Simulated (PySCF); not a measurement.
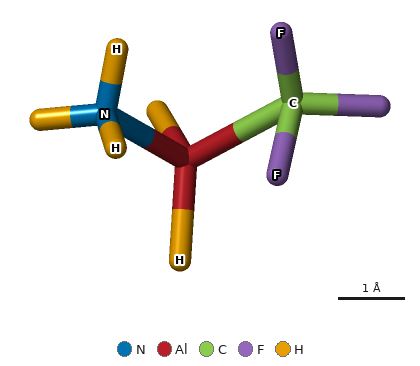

Figure 1. The input geometry (stick view, seen at a tilt). Sticks mark near contacts.

**CH5AlF3N: excited-state calculation**

- system: CH5AlF3N
- method: TDDFT BLYP/pcseg-1, vertical, gas phase, core orbitals frozen in the response (PySCF 2.14.0)

Some settings of this run were made unusual or wrong on purpose. The geometry comes from this level: GFN2-xTB.

**The input**
```
{"job": {"kind": "uv", "xc": "BLYP", "basis": "pcseg-1", "nstates": 25, "ntriplets": 5, "tda": false, "scf": {"guess": "1e", "max_cycle": 56}}, "charge": 0, "multiplicity": 1}
N      1.407670    -0.279602     0.225260
Al    -0.015983     1.039675    -0.408159
C     -1.483209    -0.410589    -0.226722
F     -2.815709    -0.383319    -0.348261
F     -1.246258    -0.107639     1.145836
F     -1.139987    -1.732056    -0.288471
H      2.357383     0.058463     0.082200
H      1.286510    -0.457528     1.224911
H      1.319024    -1.177291    -0.256404
H      0.361739     1.336927    -1.872182
H     -0.025756     2.115630     0.696029
```

The first line tells a small driver script what to run in PySCF; the rest is the geometry in Å.

Machine: 1 CPU thread, shared host.

Launched with:
```bash
OMP_NUM_THREADS=1 python <driver script> task.json out
```

**Output**
```
final grid: 95768 points
cycle   1  E = -428.0753640839  dE =  1.352e+02  |g| = 1.556e+01  |ddm| = 5.218e+01
cycle   2  E = -357.7679932656  dE =  7.031e+01  |g| = 1.401e+01  |ddm| = 5.312e+01
cycle   3  E = -564.9392488298  dE = -2.072e+02  |g| = 7.508e+00  |ddm| = 2.699e+01
cycle   4  E = -605.0379628182  dE = -4.010e+01  |g| = 9.395e+00  |ddm| = 2.288e+01
cycle   5  E = -626.4591155123  dE = -2.142e+01  |g| = 5.366e+00  |ddm| = 8.883e+00
cycle   6  E = -625.3887497952  dE =  1.070e+00  |g| = 5.803e+00  |ddm| = 1.267e+01
cycle   7  E = -632.5849885956  dE = -7.196e+00  |g| = 3.165e+00  |ddm| = 1.045e+01
cycle   8  E = -637.0495505797  dE = -4.465e+00  |g| = 1.701e+00  |ddm| = 8.421e+00
cycle   9  E = -635.6597390102  dE =  1.390e+00  |g| = 2.095e+00  |ddm| = 5.370e+00
cycle  10  E = -637.6344029232  dE = -1.975e+00  |g| = 5.465e-01  |ddm| = 5.058e+00
cycle  11  E = -637.6681269402  dE = -3.372e-02  |g| = 3.941e-01  |ddm| = 5.922e-01
cycle  12  E = -637.6925921773  dE = -2.447e-02  |g| = 9.984e-02  |ddm| = 3.542e-01
cycle  13  E = -637.6947803582  dE = -2.188e-03  |g| = 2.219e-02  |ddm| = 1.179e-01
cycle  14  E = -637.6948573378  dE = -7.698e-05  |g| = 1.224e-02  |ddm| = 2.409e-02
cycle  15  E = -637.6948825798  dE = -2.524e-05  |g| = 2.737e-03  |ddm| = 9.353e-03
cycle  16  E = -637.6948841908  dE = -1.611e-06  |g| = 4.098e-04  |ddm| = 3.283e-03
cycle  17  E = -637.6948842312  dE = -4.039e-08  |g| = 1.194e-04  |ddm| = 6.564e-04
cycle  18  E = -637.6948842344  dE = -3.198e-09  |g| = 2.456e-05  |ddm| = 1.325e-04
cycle  19  E = -637.6948842344  dE = -7.640e-11  |g| = 1.468e-05  |ddm| = 3.413e-05
converged SCF energy = -637.6948842344

Static polarisability (au): isotropic 45.277, principal 43.294 44.508 48.028

Singlet excitations
state   eV       nm        f      main configurations
  1   4.8205    257.2   0.00201   H->L 1.00
  2   5.5871    221.9   0.00234   H-1->L 1.00
  3   6.5342    189.7   0.01886   H->L+1 0.91
  4   6.6262    187.1   0.00145   H->L+2 0.94
  5   6.9446    178.5   0.00123   H->L+3 0.95
  6   7.1342    173.8   0.12757   H-2->L 0.95
  7   7.2341    171.4   0.01725   H-1->L+1 0.81, H->L+4 0.09
  8   7.4075    167.4   0.01798   H-1->L+2 0.48, H->L+4 0.45
  9   7.5992    163.2   0.01783   H-3->L 0.49, H-1->L+2 0.19, H->L+4 0.15
 10   7.6209    162.7   0.02201   H-3->L 0.48, H-1->L+2 0.14, H->L+4 0.14
 11   7.6972    161.1   0.01500   H-1->L+3 0.81
 12   7.9750    155.5   0.00461   H->L+5 0.81
 13   8.1259    152.6   0.00532   H-4->L 0.86, H-1->L+4 0.12
 14   8.1873    151.4   0.01159   H-5->L 0.97
 15   8.2293    150.7   0.05155   H-1->L+4 0.74, H-4->L 0.12
 16   8.6186    143.9   0.03449   H-2->L+1 0.33, H-1->L+5 0.30, H->L+6 0.25
 17   8.7388    141.9   0.08889   H-2->L+1 0.43, H-1->L+5 0.18, H-2->L+2 0.17
 18   8.8473    140.1   0.00293   H-2->L+2 0.37, H->L+6 0.20, H-1->L+5 0.18
 19   8.9077    139.2   0.10634   H-2->L+2 0.38, H->L+6 0.29, H-2->L+1 0.10
 20   9.0666    136.7   0.01856   H->L+7 0.36, H-2->L+3 0.36, H-3->L+1 0.13
 21   9.1015    136.2   0.02085   H-6->L 0.83, H-2->L+3 0.13
 22   9.1247    135.9   0.00798   H-3->L+1 0.51, H-2->L+3 0.31, H-6->L 0.09
 23   9.2136    134.6   0.08603   H-3->L+1 0.32, H->L+7 0.21, H-2->L+3 0.13
 24   9.2429    134.1   0.00649   H-7->L 0.98
 25   9.3806    132.2   0.00808   H-3->L+2 0.92

Triplet excitations (Tamm-Dancoff, eV): 4.7065 5.4433 6.1104 6.4483 6.7663
```

**Outcome**

- outcome: converged
- total energy: −637.694884 hartree
- HOMO: −5.94 eV
- LUMO: −1.16 eV
- dipole moment: 5.61 D
- mean polarisability: 45.28 a.u.
- lowest singlet excitation: 4.82 eV
- wall time: 12 s
- peak memory: 0.45 GiB

**Diagnosis**

Some settings of this run were drawn to be unusual or wrong. It converged; results that depend on the unusual settings are not reference values.

Hardware used: one thread of AMD EPYC 9R45. The machine was shared with other jobs.
